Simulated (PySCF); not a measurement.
**C₆H₄F₃ (charge +1): geometry relaxation**

The run: geometry relaxation of C₆H₄F₃, charge +1. Method and program: PBE0-D3(BJ)/def2-SVP geometry optimisation, gas phase (PySCF 2.14.0).

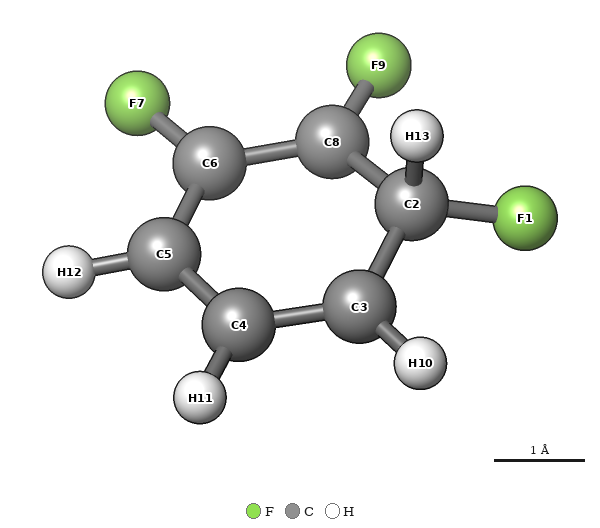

The input geometry (ball-and-stick view, seen at a tilt; atoms are numbered from 1 in the order of the input). Bond lengths as drawn: C–C 1.36 to 1.49 Å, C–F 1.29 to 1.34 Å and C–H 1.08 to 1.13 Å.

**Input**
```
{"job": {"xc": "PBE0", "basis": "def2-SVP", "d3": "d3bj", "grid": 1, "kind": "geom"}, "charge": 1, "multiplicity": 1}
F     -2.122424     1.532990     0.441162
C     -1.136237     0.834011    -0.147523
C     -1.284056    -0.633503    -0.111847
C     -0.179378    -1.434123    -0.147847
C      1.109962    -0.883401    -0.084331
C      1.314885     0.494124     0.019998
F      2.535342     0.964075     0.147410
C      0.230855     1.364478     0.096164
F      0.375797     2.633703     0.305900
H     -2.293067    -1.026351    -0.086795
H     -0.287956    -2.509675    -0.169308
H      1.982905    -1.526458    -0.060809
H     -1.259170     1.025794    -1.258843
```

The first line tells a small driver script what to run in PySCF; the rest is the geometry in Å.

Hardware: 1 CPU thread, shared host.

Launch command:
```bash
OMP_NUM_THREADS=1 python <driver script> task.json out
```

**What the program printed**
```
step   0  E = -529.26811684  max force = 0.018847
step   1  E = -529.26730354  max force = 0.008412
step   2  E = -529.26959287  max force = 0.003845
step   3  E = -529.27001815  max force = 0.006722
step   4  E = -529.27025321  max force = 0.003178
step   5  E = -529.27030612  max force = 0.003644
step   6  E = -529.27037573  max force = 0.000786
step   7  E = -529.27039919  max force = 0.000550
step   8  E = -529.27041090  max force = 0.000924
step   9  E = -529.27043586  max force = 0.000881
step  10  E = -529.27045371  max force = 0.000555
step  11  E = -529.27045756  max force = 0.000341
optimisation converged
```

**Trajectory as extended XYZ (Å, eV, eV/Å), 12 frames, from step=0 to step=11**
```
13
Properties=species:S:1:pos:R:3:forces:R:3 step=0 energy=-14402.11903
F    -2.1224    1.5330    0.4412    0.2967  -0.1284   0.1359
C    -1.1362    0.8340   -0.1475   -0.4319   0.3658  -0.0582
C    -1.2841   -0.6335   -0.1119    0.4190   0.2628   0.2301
C    -0.1794   -1.4341   -0.1479   -0.4292  -0.0707  -0.1328
C     1.1100   -0.8834   -0.0843   -0.2505   0.6288   0.1653
C     1.3149    0.4941    0.0200    0.6423   0.5176  -0.0186
F     2.5353    0.9641    0.1474   -0.4276  -0.0784  -0.0653
C     0.2309    1.3645    0.0962    0.0318   0.4019   0.2258
F     0.3758    2.6337    0.3059   -0.0893  -0.9692  -0.2225
H    -2.2931   -1.0264   -0.0868   -0.3975  -0.1359  -0.0754
H    -0.2880   -2.5097   -0.1693   -0.0579  -0.4045  -0.0424
H     1.9829   -1.5265   -0.0608    0.3518  -0.1907  -0.0410
H    -1.2592    1.0258   -1.2588    0.3422  -0.1992  -0.1009
13
Properties=species:S:1:pos:R:3:forces:R:3 step=1 energy=-14402.09690
F    -2.1809    1.5411   -0.0342   -0.0876   0.1128  -0.0374
C    -1.1693    0.7359   -0.3438    0.1951  -0.1616  -0.1429
C    -1.2684   -0.6570    0.1160   -0.1068   0.0643  -0.0867
C    -0.1307   -1.3914    0.2883    0.0051  -0.0596   0.1195
C     1.1304   -0.7496    0.2859    0.0502  -0.0147  -0.1299
C     1.2951    0.6112    0.0066   -0.1012  -0.0737  -0.0190
F     2.4750    1.1587   -0.0143    0.0841  -0.0038   0.0011
C     0.1706    1.3751   -0.2699   -0.1365  -0.2558  -0.4326
F     0.2562    2.5673   -0.7231    0.0650   0.3220   0.3953
H    -2.2761   -1.0827    0.1819    0.0559  -0.0130   0.0372
H    -0.1846   -2.4672    0.4680    0.0271   0.0268   0.1224
H     2.0402   -1.3389    0.4552   -0.0168   0.0582   0.0257
H    -1.1679    0.5298   -1.4685   -0.0336  -0.0020   0.1472
13
Properties=species:S:1:pos:R:3:forces:R:3 step=2 energy=-14402.15920
F    -2.1810    1.5351   -0.0593   -0.0442   0.0504  -0.0221
C    -1.1686    0.7298   -0.3758    0.1977   0.0013  -0.1179
C    -1.2624   -0.6602    0.0973   -0.0684  -0.1021   0.0860
C    -0.1300   -1.3975    0.3029   -0.0634   0.1399  -0.0284
C     1.1308   -0.7571    0.2552   -0.0040  -0.0380  -0.0126
C     1.2910    0.6001   -0.0354    0.0233  -0.0750  -0.1013
F     2.4764    1.1390   -0.0338    0.0291   0.0698  -0.0338
C     0.1677    1.3732   -0.2902   -0.0469   0.0220  -0.0158
F     0.2506    2.6139   -0.5968    0.0020  -0.0570   0.1748
H    -2.2683   -1.0828    0.1862   -0.0043  -0.0055  -0.0149
H    -0.1840   -2.4598    0.5494   -0.0099   0.0159   0.0326
H     2.0434   -1.3335    0.4453    0.0111   0.0252   0.0227
H    -1.1762    0.5321   -1.4971   -0.0221  -0.0469   0.0307
13
Properties=species:S:1:pos:R:3:forces:R:3 step=3 energy=-14402.17077
F    -2.1697    1.5440   -0.0951    0.0015   0.0673  -0.0360
C    -1.1615    0.7241   -0.3958   -0.0859   0.0794  -0.0011
C    -1.2829   -0.6595    0.0939    0.3105   0.1155   0.0404
C    -0.1412   -1.3750    0.3144   -0.1096  -0.3457   0.0406
C     1.1355   -0.7682    0.2348    0.0086   0.2296   0.0121
C     1.3062    0.5831   -0.0711    0.0306  -0.0471  -0.1215
F     2.4826    1.1450   -0.0824   -0.0154  -0.1046   0.0203
C     0.1759    1.3566   -0.2834   -0.1361   0.1919   0.0824
F     0.2563    2.6182   -0.4798   -0.0146  -0.0731   0.0034
H    -2.2888   -1.0816    0.1840    0.0194  -0.0034  -0.0263
H    -0.2002   -2.4259    0.6032    0.0022  -0.0351  -0.0099
H     2.0423   -1.3483    0.4392   -0.0294  -0.0447   0.0108
H    -1.1651    0.5198   -1.5137    0.0180  -0.0302  -0.0152
13
Properties=species:S:1:pos:R:3:forces:R:3 step=4 energy=-14402.17717
F    -2.1660    1.5565   -0.1126    0.0207  -0.0404  -0.0153
C    -1.1539    0.7346   -0.3994   -0.0539   0.0679   0.0419
C    -1.2711   -0.6496    0.0956   -0.1165  -0.0672   0.0387
C    -0.1504   -1.3927    0.3249    0.0259   0.1634  -0.0849
C     1.1199   -0.7723    0.2294    0.1556  -0.0526   0.0669
C     1.3010    0.5744   -0.0894   -0.0141   0.0006  -0.0248
F     2.4872    1.1148   -0.1071   -0.0055  -0.0666   0.0140
C     0.1783    1.3680   -0.2732   -0.0165   0.0386   0.0353
F     0.2641    2.6322   -0.4368    0.0014  -0.0325  -0.0364
H    -2.2809   -1.0638    0.1750   -0.0271   0.0169  -0.0107
H    -0.2166   -2.4413    0.6221   -0.0009   0.0100  -0.0237
H     2.0271   -1.3511    0.4354    0.0122  -0.0174  -0.0046
H    -1.1493    0.5227   -1.5159    0.0186  -0.0208   0.0036
13
Properties=species:S:1:pos:R:3:forces:R:3 step=5 energy=-14402.17861
F    -2.1670    1.5672   -0.1122    0.0302  -0.0285  -0.0173
C    -1.1562    0.7427   -0.3927   -0.0247   0.0403   0.0626
C    -1.2768   -0.6422    0.0990   -0.0298   0.0072  -0.0137
C    -0.1529   -1.3846    0.3185    0.0397  -0.0430  -0.0046
C     1.1251   -0.7779    0.2355   -0.1874   0.0058  -0.0154
C     1.2991    0.5691   -0.0829    0.1341  -0.0600   0.0332
F     2.4941    1.0880   -0.0967   -0.0099   0.1171  -0.0324
C     0.1798    1.3702   -0.2693    0.0441  -0.0425  -0.0084
F     0.2729    2.6307   -0.4539    0.0185   0.0026   0.0059
H    -2.2873   -1.0561    0.1735   -0.0036   0.0034   0.0019
H    -0.2234   -2.4368    0.6011   -0.0159  -0.0008  -0.0025
H     2.0295   -1.3636    0.4369   -0.0109   0.0136  -0.0063
H    -1.1473    0.5258   -1.5086    0.0156  -0.0152  -0.0030
13
Properties=species:S:1:pos:R:3:forces:R:3 step=6 energy=-14402.18050
F    -2.1579    1.5774   -0.1110    0.0222   0.0001  -0.0113
C    -1.1517    0.7472   -0.3870   -0.0067   0.0248   0.0404
C    -1.2844   -0.6379    0.1001    0.0308   0.0290  -0.0222
C    -0.1622   -1.3853    0.3133   -0.0016  -0.0202   0.0096
C     1.1177   -0.7825    0.2364   -0.0033   0.0002  -0.0135
C     1.3072    0.5639   -0.0763   -0.0237  -0.0024  -0.0127
F     2.4985    1.0914   -0.0946   -0.0067  -0.0154   0.0050
C     0.1896    1.3663   -0.2660   -0.0196  -0.0066  -0.0091
F     0.2892    2.6252   -0.4589    0.0052   0.0041   0.0188
H    -2.2975   -1.0460    0.1718    0.0039   0.0027   0.0034
H    -0.2365   -2.4394    0.5878   -0.0044  -0.0025   0.0025
H     2.0176   -1.3757    0.4351   -0.0068  -0.0058   0.0020
H    -1.1401    0.5279   -1.5026    0.0107  -0.0080  -0.0130
13
Properties=species:S:1:pos:R:3:forces:R:3 step=7 energy=-14402.18114
F    -2.1454    1.5956   -0.1164    0.0111   0.0011  -0.0026
C    -1.1448    0.7574   -0.3861   -0.0115   0.0177   0.0283
C    -1.2900   -0.6273    0.0979    0.0055   0.0145  -0.0168
C    -0.1753   -1.3858    0.3109    0.0037  -0.0029   0.0025
C     1.1094   -0.7939    0.2322    0.0222  -0.0065  -0.0010
C     1.3105    0.5510   -0.0785   -0.0249   0.0081  -0.0016
F     2.5054    1.0702   -0.0964    0.0036  -0.0279   0.0084
C     0.1999    1.3649   -0.2597   -0.0120  -0.0049  -0.0073
F     0.3102    2.6248   -0.4379    0.0027   0.0048   0.0007
H    -2.3066   -1.0269    0.1670   -0.0003   0.0047   0.0039
H    -0.2591   -2.4390    0.5861   -0.0049  -0.0010  -0.0030
H     2.0041   -1.3946    0.4307   -0.0028  -0.0077  -0.0020
H    -1.1289    0.5360   -1.5017    0.0075  -0.0001  -0.0095
13
Properties=species:S:1:pos:R:3:forces:R:3 step=8 energy=-14402.18146
F    -2.0890    1.6757   -0.1258   -0.0212   0.0149   0.0253
C    -1.1164    0.8029   -0.3765    0.0145  -0.0406  -0.0329
C    -1.3154   -0.5800    0.0902   -0.0394  -0.0129  -0.0041
C    -0.2317   -1.3851    0.2943    0.0059   0.0286   0.0025
C     1.0737   -0.8420    0.2213    0.0475  -0.0283   0.0084
C     1.3252    0.4971   -0.0750   -0.0287   0.0287   0.0284
F     2.5376    0.9730   -0.0866    0.0157  -0.0287   0.0077
C     0.2464    1.3573   -0.2371    0.0266  -0.0066  -0.0012
F     0.4052    2.6155   -0.3857   -0.0086   0.0202  -0.0304
H    -2.3466   -0.9418    0.1496   -0.0046   0.0050   0.0045
H    -0.3571   -2.4372    0.5579   -0.0043   0.0012  -0.0065
H     1.9447   -1.4782    0.4142    0.0067  -0.0090  -0.0073
H    -1.0872    0.5753   -1.4927   -0.0100   0.0276   0.0054
13
Properties=species:S:1:pos:R:3:forces:R:3 step=9 energy=-14402.18214
F    -2.0753    1.6922   -0.1189   -0.0249   0.0189   0.0233
C    -1.1104    0.8124   -0.3739    0.0217  -0.0449  -0.0453
C    -1.3207   -0.5702    0.0877   -0.0260  -0.0118   0.0053
C    -0.2432   -1.3849    0.2892   -0.0021   0.0173   0.0028
C     1.0668   -0.8527    0.2208    0.0241  -0.0120   0.0037
C     1.3283    0.4861   -0.0696   -0.0157   0.0212   0.0189
F     2.5450    0.9509   -0.0773    0.0137  -0.0133   0.0021
C     0.2572    1.3554   -0.2354    0.0266  -0.0059   0.0046
F     0.4255    2.6120   -0.3894   -0.0033   0.0043  -0.0157
H    -2.3548   -0.9234    0.1477   -0.0031   0.0030   0.0010
H    -0.3780   -2.4372    0.5473   -0.0022   0.0016  -0.0037
H     1.9325   -1.4970    0.4110    0.0038  -0.0034  -0.0058
H    -1.0836    0.5888   -1.4912   -0.0125   0.0251   0.0087
13
Properties=species:S:1:pos:R:3:forces:R:3 step=10 energy=-14402.18262
F    -2.0800    1.6834   -0.1072   -0.0035   0.0137   0.0092
C    -1.1138    0.8074   -0.3759    0.0126  -0.0161  -0.0285
C    -1.3183   -0.5759    0.0865    0.0149  -0.0028   0.0098
C    -0.2368   -1.3853    0.2890   -0.0153  -0.0082   0.0009
C     1.0720   -0.8486    0.2242   -0.0238   0.0140  -0.0080
C     1.3276    0.4925   -0.0637    0.0123  -0.0056  -0.0023
F     2.5440    0.9590   -0.0678   -0.0036   0.0066  -0.0054
C     0.2537    1.3556   -0.2412    0.0053   0.0044   0.0098
F     0.4159    2.6116   -0.4105    0.0088  -0.0174   0.0101
H    -2.3512   -0.9322    0.1507    0.0005  -0.0012  -0.0039
H    -0.3682   -2.4385    0.5452    0.0017   0.0007   0.0014
H     1.9401   -1.4904    0.4132   -0.0033   0.0043  -0.0001
H    -1.0955    0.5937   -1.4945   -0.0067   0.0075   0.0070
13
Properties=species:S:1:pos:R:3:forces:R:3 step=11 energy=-14402.18273
F    -2.0801    1.6824   -0.1063   -0.0007   0.0091   0.0077
C    -1.1140    0.8064   -0.3771    0.0072  -0.0079  -0.0175
C    -1.3179   -0.5769    0.0861    0.0066  -0.0029   0.0074
C    -0.2364   -1.3855    0.2899   -0.0132  -0.0014  -0.0022
C     1.0720   -0.8477    0.2242   -0.0054   0.0028  -0.0038
C     1.3278    0.4930   -0.0646    0.0057  -0.0045  -0.0030
F     2.5436    0.9607   -0.0693   -0.0023  -0.0012  -0.0026
C     0.2534    1.3551   -0.2416    0.0016   0.0075   0.0057
F     0.4154    2.6111   -0.4093    0.0045  -0.0055   0.0057
H    -2.3507   -0.9336    0.1501    0.0001  -0.0004  -0.0030
H    -0.3668   -2.4384    0.5476    0.0008  -0.0002   0.0004
H     1.9404   -1.4886    0.4140   -0.0011   0.0000   0.0007
H    -1.0973    0.5945   -1.4958   -0.0038   0.0045   0.0045
```

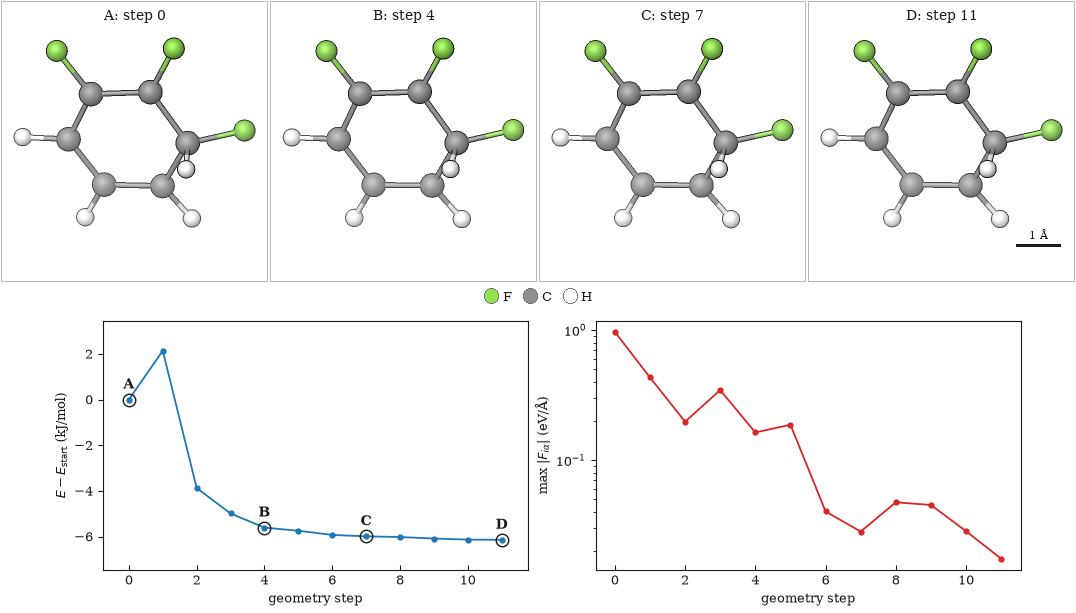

Frames of the relaxation (ball-and-stick view, seen at a tilt) above the curves, on which the letters mark them (steps are counted from 0).

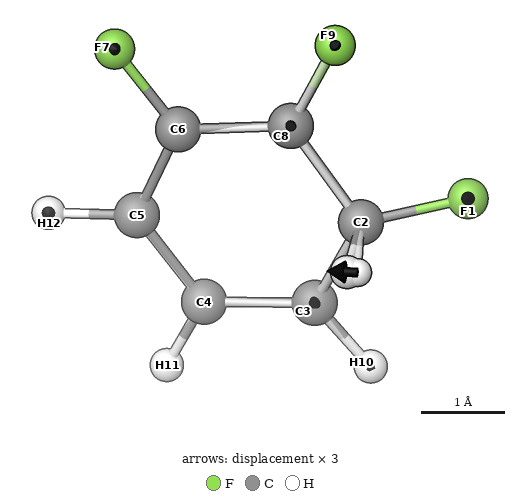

Start (faint) and end (solid) with the displacements as black arrows, magnified 3 times (ball-and-stick view, seen at a tilt). The two geometries are laid on each other by the best rigid fit. The energy falls by 6.15 kJ/mol in 11 geometry steps. Largest force component: 0.97 eV/Å at the start, 0.018 eV/Å at the end. H13 moves most after the best rigid fit: 0.13 Å. Largest moves by element: H 0.13 Å, F 0.05 Å, C 0.04 Å. Among the contacts that change: C8–F9 1.295 → 1.277 Å, C4–C5 1.403 → 1.416 Å, F1–C2 1.344 → 1.332 Å, C3–H10 1.083 → 1.094 Å. Among the angles that change: F1–C2–H13 105.2° → 109.4°, C8–C2–H13 101.5° → 98.4°, C3–C2–H13 100.4° → 97.8°. (Atoms are counted from 1 in the order of the input.)

**Key numbers**

| quantity | value |
| --- | --- |
| outcome | converged |
| total energy | −529.270458 hartree |
| point group | C1 |
| wall time | 1.9 min |
| peak memory | 0.6 GiB |

Hardware: one thread of Arm Neoverse V2. The machine was shared with other jobs.
